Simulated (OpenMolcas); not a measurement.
# A workflow on doublet HBS+

Wanted: a single-point energy (ROHF/STO-3G), then the energy (CASSCF(3,3)/STO-3G), then a single-point energy (CASPT2(3,3)/STO-3G), then a single-point energy (SC-NEVPT2(3,3)/STO-3G), then the energy (MRCI(3,3)/STO-3G) of doublet HBS+. 

The calculation is run with OpenMolcas 26.06.

1 further run of the same task is left out (set aside as unsound or not needed).

## 1. The system as given

The species is HBS+ (3 atoms), meant as a doublet with charge +1. SMILES of the parent species: `B=S`. The shape is that of a PBE0-D4/def2-TZVP optimisation. That shape belongs to the parent species and isn't relaxed for this state.

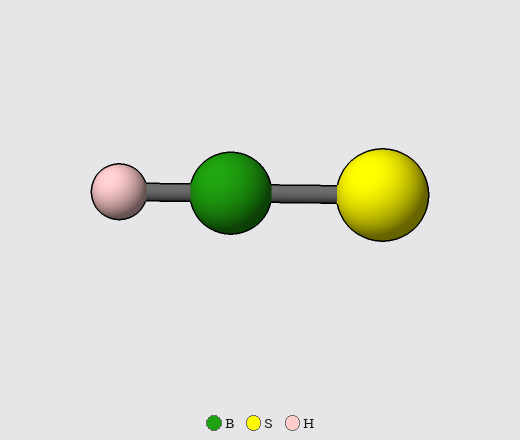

The structure, seen from a chosen angle (boron green, sulfur yellow, hydrogen pink).

## 2. A single-point energy at ROHF/STO-3G (run 1)

input.xyz

```xyz
3

B     -0.038660    -0.014560     0.134750
S      0.399170     0.147640    -1.393290
H     -0.360510    -0.133080     1.258530
```

step1.input

```
>>> EXPORT MOLCAS_PRINT=2
&GATEWAY
BASLIB=$CurrDir
COORD=input.xyz
BASIS=STO-3G
GROUP=NoSym
&SEWARD
&SCF
UHF
CHARGE=1
SPIN=2
SCRAMBLE=0.25
PRORBITALS=1 1
&RASSCF
FILEORB=$Project.UnaOrb
SPIN=2
NACTEL=1 0 0
INACTIVE=10
RAS2=1
OUTORBITALS=Canonical
ORBLISTING=Nothing
```

The basis set STO-3G is read from a file made from the Basis Set Exchange's data (not shown).

Command:

```
export MOLCAS_MEM=1860
pymolcas step1.input > step1.log
```

The program printed:

```text
--- Start Module: gateway ---
[...]
--- Stop Module: gateway /rc=_RC_ALL_IS_WELL_ ---
[...]
      Basis functions           15
[...]
--- Start Module: scf ---
[...]
       Convergence after  19 Iterations
[...]
::    Total SCF energy                               -417.8475083069
[...]
      Total spin, S                                     0.5058089776
[...]
--- Stop Module: scf /rc=_RC_ALL_IS_WELL_ ---
--- Start Module: rasscf ---
[...]
      Number of active orbitals                  1
[...]
      Spin quantum number                      0.5
[...]
      Active orbitals                            1
[...]
      Number of CSFs                             1
[...]
      Number of root(s) required                 1
[...]
      Convergence after  8 iterations
[...]
      printout of CI-coefficients larger than  0.05 for root  1
      energy=    -417.846657
      conf/sym  1     Coeff  Weight
             1  u   1.00000 1.00000
      Natural orbitals and occupation numbers for root  1
      sym 1:   1.000000
      ************************************************************************************************************************
      *                                                    Final results                                                     *
[...]
::    RASSCF root number  1 Total energy:   -417.84665727
[...]
      Total electronic charge=   21.000000
      Total            charge=    1.000000
[...]
      Dipole Moment (debye):
      Origin of the operator (angstrom)=    0.2722    0.1006   -0.9501
                   X= -7.2585E-01               Y= -2.6909E-01               Z=  2.5324E+00           Total=  2.6481E+00
      Center of Charge (angstrom)
[...]
--- Stop Module: rasscf /rc=_RC_ALL_IS_WELL_ ---
[...]
```

It took 1.5 s on 1 thread of Intel Xeon 6975P-C (Granite Rapids), shared host; peak memory 0.37 GiB.

## 3. The energy at CASSCF(3,3)/STO-3G (run 2)

input.xyz is that of step 2.

step2.input

```
* BHS CASSCF

&GATEWAY
 BasLib=$CurrDir
 Coord=input.xyz
 Basis=STO-3G
 Group=NoSym

&SEWARD

&RASSCF
 FileOrb=$CurrDir/step1.RasOrb
 Spin=2
 Nactel=3 0 0
 Inactive=9
 Ras2=3
 OrbListing=Nothing
 OrbAppear=Compact
```

The basis set STO-3G is read from a file made from the Basis Set Exchange's data (not shown).

Command:

```
export MOLCAS_MEM=1860
pymolcas step2.input > step2.log
```

The program printed:

```text
--- Start Module: gateway ---
[...]
--- Stop Module: gateway /rc=_RC_ALL_IS_WELL_ ---
--- Start Module: seward ---
[...]
      Basis functions           15
--- Stop Module: seward /rc=_RC_ALL_IS_WELL_ ---
--- Start Module: rasscf ---
[...]
      Number of active orbitals                  3
[...]
      Spin quantum number                      0.5
[...]
      Active orbitals                            3
[...]
      Number of CSFs                             8
[...]
      Number of root(s) required                 1
[...]
      Convergence after 34 iterations
[...]
      printout of CI-coefficients larger than  0.05 for root  1
      energy=    -417.862709
      conf/sym  111     Coeff  Weight
             1  2u0  -0.98620 0.97259
             4  udu   0.05308 0.00282
             8  0u2  -0.15380 0.02365
      Natural orbitals and occupation numbers for root  1
      sym 1:   1.948934   1.000000   0.051066
      ************************************************************************************************************************
      *                                                    Final results                                                     *
[...]
::    RASSCF root number  1 Total energy:   -417.86270940
[...]
      Total electronic charge=   21.000000
      Total            charge=    1.000000
[...]
      Dipole Moment (debye):
      Origin of the operator (angstrom)=    0.2722    0.1006   -0.9501
                   X= -5.6582E-01               Y= -2.0831E-01               Z=  1.9729E+00           Total=  2.0630E+00
      Center of Charge (angstrom)
[...]
--- Stop Module: rasscf /rc=_RC_ALL_IS_WELL_ ---
[...]
```

Run time: 1.3 s. Hardware: 1 thread of Intel Xeon 6975P-C (Granite Rapids), shared host; peak memory 0.37 GiB.

## 4. The energy at CASPT2(3,3)/STO-3G (run 3)

input.xyz is that of step 3.

step3.input

```
>>> EXPORT MOLCAS_PRINT=2
&GATEWAY
BASLIB=$CurrDir
COORD=input.xyz
BASIS=STO-3G
GROUP=NoSym
&SEWARD
&RASSCF
FILEORB=$CurrDir/step2.RasOrb
SPIN=2
NACTEL=3 0 0
INACTIVE=9
RAS2=3
ORBLISTING=Nothing
ORBAPPEAR=Compact
&CASPT2
IMAGINARY=0.1
FROZEN=6
```

The basis set STO-3G is read from a file made from the Basis Set Exchange's data (not shown).

Command:

```
export MOLCAS_MEM=1860
pymolcas step3.input > step3.log
```

The program printed:

```text
--- Start Module: gateway ---
[...]
--- Stop Module: gateway /rc=_RC_ALL_IS_WELL_ ---
[...]
      Basis functions           15
[...]
--- Start Module: rasscf ---
[...]
      Number of active orbitals                  3
[...]
      Spin quantum number                      0.5
[...]
      Active orbitals                            3
[...]
      Number of CSFs                             8
[...]
      Number of root(s) required                 1
[...]
      Convergence after  4 iterations
[...]
      printout of CI-coefficients larger than  0.05 for root  1
      energy=    -417.862709
      conf/sym  111     Coeff  Weight
             1  2u0  -0.98620 0.97259
             4  udu   0.05308 0.00282
             8  0u2  -0.15380 0.02365
      Natural orbitals and occupation numbers for root  1
      sym 1:   1.948934   1.000000   0.051066
      ************************************************************************************************************************
      *                                                    Final results                                                     *
[...]
::    RASSCF root number  1 Total energy:   -417.86270940
[...]
      Total electronic charge=   21.000000
      Total            charge=    1.000000
[...]
      Dipole Moment (debye):
      Origin of the operator (angstrom)=    0.2722    0.1006   -0.9501
                   X= -5.6580E-01               Y= -2.0835E-01               Z=  1.9729E+00           Total=  2.0630E+00
      Center of Charge (angstrom)
[...]
--- Stop Module: rasscf /rc=_RC_ALL_IS_WELL_ ---
--- Start Module: caspt2 ---
[...]
 ###    WARNING: User changed nr of frozen orbitals.                         ###
 ###############################################################################
[...]
      E2 (Variational):          -0.0485173443
      Total energy:            -417.9112267410
[...]
      Reference weight:           0.97472
[...]
::    CASPT2 Root  1     Total energy:   -417.91122674
[...]
--- Stop Module: caspt2 /rc=_RC_ALL_IS_WELL_ ---
[...]
```

It took 1.1 s on 1 thread of Intel Xeon 6975P-C (Granite Rapids), shared host; peak memory 0.37 GiB.

## 5. A single-point energy at SC-NEVPT2(3,3)/STO-3G (run 4)

input.xyz is that of step 4.

step4.inp

```
&GATEWAY
 BASLIB=$CurrDir
 COORD=input.xyz
 BASIS=STO-3G
 GROUP=NoSym

&SEWARD

&RASSCF
 FILEORB=$CurrDir/step2.RasOrb
 SPIN=2
 NACTEL=3 0 0
 INACTIVE=9
 RAS2=3
 ORBLISTING=Nothing
 ORBAPPEAR=Compact

&CASPT2
 SC-NEVPT2
 FROZEN=6
```

The basis set STO-3G is read from a file made from the Basis Set Exchange's data (not shown).

Command:

```
export MOLCAS_MEM=1860
pymolcas step4.inp > step4.log
```

The program printed:

```text
--- Start Module: gateway ---
[...]
--- Stop Module: gateway /rc=_RC_ALL_IS_WELL_ ---
[...]
      Basis functions           15
[...]
--- Start Module: rasscf ---
[...]
      Number of active orbitals                  3
[...]
      Spin quantum number                      0.5
[...]
      Active orbitals                            3
[...]
      Number of CSFs                             8
[...]
      Number of root(s) required                 1
[...]
      Convergence after  4 iterations
[...]
      printout of CI-coefficients larger than  0.05 for root  1
      energy=    -417.862709
      conf/sym  111     Coeff  Weight
             1  2u0  -0.98620 0.97259
             4  udu   0.05308 0.00282
             8  0u2  -0.15380 0.02365
      Natural orbitals and occupation numbers for root  1
      sym 1:   1.948934   1.000000   0.051066
      ************************************************************************************************************************
      *                                                    Final results                                                     *
[...]
::    RASSCF root number  1 Total energy:   -417.86270940
[...]
      Total electronic charge=   21.000000
      Total            charge=    1.000000
[...]
      Dipole Moment (debye):
      Origin of the operator (angstrom)=    0.2722    0.1006   -0.9501
                   X= -5.6580E-01               Y= -2.0835E-01               Z=  1.9729E+00           Total=  2.0630E+00
      Center of Charge (angstrom)
[...]
--- Stop Module: rasscf /rc=_RC_ALL_IS_WELL_ ---
--- Start Module: caspt2 ---
[...]
 ###    WARNING: User changed nr of frozen orbitals.                         ###
 ###############################################################################
[...]
      E2 (Variational):          -0.0513286378
[...]
      E2 (Variational):          -0.0510631720
      Total energy:            -417.9137725687
[...]
      Reference weight:           0.97145
[...]
::    SC-NEVPT2 Root  1     Total energy:   -417.91377257
[...]
--- Stop Module: caspt2 /rc=_RC_ALL_IS_WELL_ ---
[...]
```

Wall time 1.1 s (1 thread of Intel Xeon 6975P-C (Granite Rapids), shared host); peak memory 0.37 GiB.

## 6. The energy at MRCI(3,3)/STO-3G (run 5)

input.xyz is that of step 5.

step5.input

```
>>> EXPORT MOLCAS_PRINT=2
&GATEWAY
BasLib
$CurrDir
Coord
input.xyz
Basis
STO-3G
Group
NoSym
&SEWARD
&RASSCF
FileOrb
$CurrDir/step2.RasOrb
Spin
2
Nactel
3 0 0
Inactive
9
Ras2
3
OrbListing
Nothing
OrbAppear
Compact
&MOTRA
LumOrb
Frozen
6
&GUGA
Electrons
9
Spin
2
Inactive
3
Active
3
CIAll
1
&MRCI
SDCI
```

The basis set STO-3G is read from a file made from the Basis Set Exchange's data (not shown).

Command:

```
export MOLCAS_MEM=1860
pymolcas step5.input > step5.log
```

The program printed:

```text
--- Start Module: gateway ---
[...]
--- Stop Module: gateway /rc=_RC_ALL_IS_WELL_ ---
[...]
      Basis functions           15
[...]
      Number of active orbitals                  3
[...]
      Spin quantum number                      0.5
[...]
      Active orbitals                            3
[...]
      Number of CSFs                             8
[...]
      Number of root(s) required                 1
[...]
      Convergence after  4 iterations
[...]
      printout of CI-coefficients larger than  0.05 for root  1
      energy=    -417.862709
      conf/sym  111     Coeff  Weight
             1  2u0  -0.98620 0.97259
             4  udu   0.05308 0.00282
             8  0u2  -0.15380 0.02365
      Natural orbitals and occupation numbers for root  1
      sym 1:   1.948934   1.000000   0.051066
      ************************************************************************************************************************
      *                                                    Final results                                                     *
[...]
::    RASSCF root number  1 Total energy:   -417.86270940
[...]
      Dipole Moment (debye):
      Origin of the operator (angstrom)=    0.2722    0.1006   -0.9501
                   X= -5.6580E-01               Y= -2.0835E-01               Z=  1.9729E+00           Total=  2.0630E+00
      Center of Charge (angstrom)
[...]
      *** WARNING: Default frozen orbitals is overwritten by user input.
      *** Default values:   6
[...]
--- Start Module: guga ---
[...]
--- Stop Module: guga /rc=_RC_ALL_IS_WELL_ ---
--- Start Module: mrci ---
[...]
       (But an ACPF correction will be computed)
       USE THE DEFAULT ACPF G-VALUE GFAC=  0.22222222222222221
[...]
                      CI ENERGY:  -417.92778281
[...]
                ACPF CORRECTION:    -0.00279802
[...]
      Total electronic charge=   21.000000
      Total            charge=    1.000000
[...]
     ACPF CORRECTION:     -0.00279802
[...]
  CI State   1     Total energy:   -417.92778281     QDav:     -0.00364220     QACPF:     -0.00279802
[...]
--- Stop Module: mrci /rc=_RC_ALL_IS_WELL_ ---
[...]
```

Run time: 1.2 s. Hardware: 1 thread of Intel Xeon 6975P-C (Granite Rapids), shared host; peak memory 0.37 GiB.

## 7. Results

```
                                  quantity          value
          run 1, ROHF/STO-3G: total energy  -417.84666 Eh
   run 2, CASSCF(3,3)/STO-3G: total energy  -417.86271 Eh
   run 3, CASPT2(3,3)/STO-3G: total energy  -417.91123 Eh
run 4, SC-NEVPT2(3,3)/STO-3G: total energy  -417.91377 Eh
     run 5, MRCI(3,3)/STO-3G: total energy  -417.92778 Eh
```

What this shows: Mulliken charges (run 4, SC-NEVPT2(3,3)/STO-3G) of the CASSCF density run from +0.11 on H3 to +0.60 on S2; they depend strongly on the basis. Mulliken charges (run 5, MRCI(3,3)/STO-3G) of the CASSCF density run from +0.11 on H3 to +0.60 on S2; they depend strongly on the basis.
